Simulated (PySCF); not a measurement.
```xyz
20

C    -2.4370   -1.0961   -0.8034
C    -1.2954   -0.1481   -0.5809
O    -0.5902    0.2313   -1.4934
Si   -0.9474    0.5155    1.1918
C     0.8278    1.1459    1.0275
Si    1.2832    1.9911   -0.6437
S     2.0822   -0.1369    1.4699
Si    1.7789   -1.7896    0.1571
H    -3.3628   -0.5688   -0.5802
H    -2.4624   -1.4587   -1.8288
H    -2.3585   -1.9302   -0.1101
H    -1.1490   -0.5625    2.1617
H    -1.8803    1.6176    1.4395
H     0.9954    1.8864    1.8116
H     1.8442    1.0729   -1.6209
H     2.3584    2.9277   -0.2774
H     0.1298    2.7716   -1.0811
H     0.4128   -2.2856    0.3344
H     2.7582   -2.7396    0.6573
H     2.0068   -1.4333   -1.2340
```

Geometry: GFN2-xTB.

Level of theory: PySCF, PBE0/pcSseg-1, SCF density, gas phase, non-relativistic.

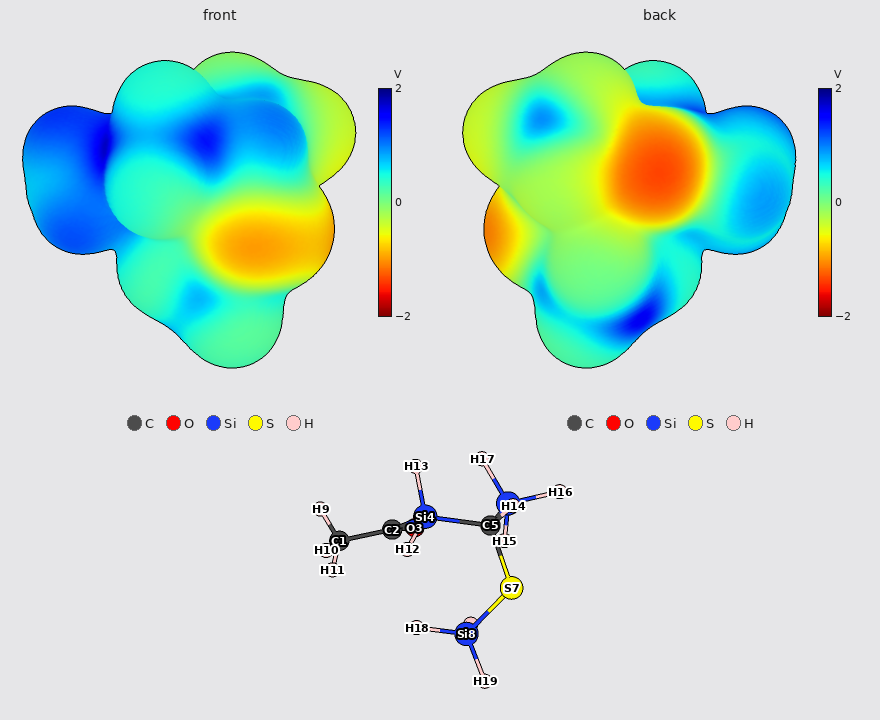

C₃H₁₂OSSi₃ (SMILES CC(=O)[SiH2][C@H]([SiH3])S[SiH3]). The electrostatic potential painted on the density surface at 0.002 e/bohr³, seen from the front and from behind; red is negative and blue positive. The bare structure is drawn below in the same view.

Question: Which sites attract a positive test charge, and which a negative one?

Answer: A positive charge is drawn to the negative regions and a negative charge to the positive ones. The most negative region (about −1.3 V, or −30 kcal/mol for a unit charge) lies over O3, the most positive (about +1.6 V, or +37 kcal/mol for a unit charge) over Si4 and Si8. O3 is a likely acceptor of a hydrogen bond.

Cost: the PBE0/pcSseg-1 NMR shielding run behind this (20 atoms in its input) took 1.9 min on one thread of Arm Neoverse N1, with a peak memory of 0.99 GiB. The host was shared with other jobs.
